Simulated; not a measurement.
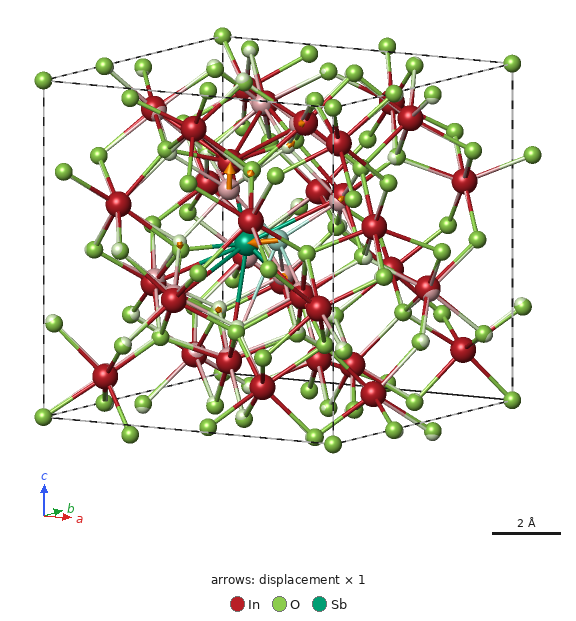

This is a relaxation of a defect cell of composition In₃₂O₄₇Sb (cell charge +1). The starting structure is drawn faded, the final one solid; orange arrows show the displacements, at their true length.

A ball-and-stick model of the cell of the calculation (origin shifted), seen from a free direction.

The calculation used DFT, PBEsol, PAW, plane waves. (plane-wave cutoff 420 eV; k-point mesh 1 × 1 × 1; mesh shifted by (0.25, 0.25, 0.25); collinear spin; atoms relaxed in a fixed cell; force threshold 0.03 eV/Å; at most 80 steps)

Question: Describe the change and its energy.

Answer: The largest move is that of the Sb atom, 0.94 Å along [−3 −2 0]. By element the largest moves are Sb 0.94 Å, In 0.82 Å, O 0.30 Å. The cell doesn't change. Near-neighbour distances that change, for instance: In–Sb 2.183 → 3.220 Å, O–Sb 2.977 → 2.038 Å, In–O 2.165 → 3.013 Å, In–Sb 4.054 → 3.312 Å. New bonds form, among them: O–Sb (2.98 → 2.04 Å). Bonds break, among them: In–O (2.16 → 3.01 Å). Among the angles between lasting bonds that change: O–In–Sb 163.8° → 115.5°, O–In–O 115.1° → 151.5°, O–In–O 140.0° → 175.6°. The energy falls by 10.408 eV per cell of the calculation in 12 geometry steps. The largest force component goes from 8.5 to 0.026 eV/Å. The program noted that the starting moments weren't kept. The run may lie on a higher electronic state than the lowest, so the end point isn't shown to be the ground-state structure.

Limits of the set-up: the cell is charged, on a uniform background, and energies carry no finite-size correction.

The PBEsol relaxation behind this (80 atoms in its input) took 17 s (wall time) on one NVIDIA GB200 GPU, with 8 threads of Arm Neoverse V2. Launch command: `dft run in.yaml --threads 8 --pin off --max-ram 118750MiB --runs-dir r --events-out ev --progress --plain --backend cuda --devices 0, --max-vram 170GiB`. The host was shared with other jobs. The program was a development build.
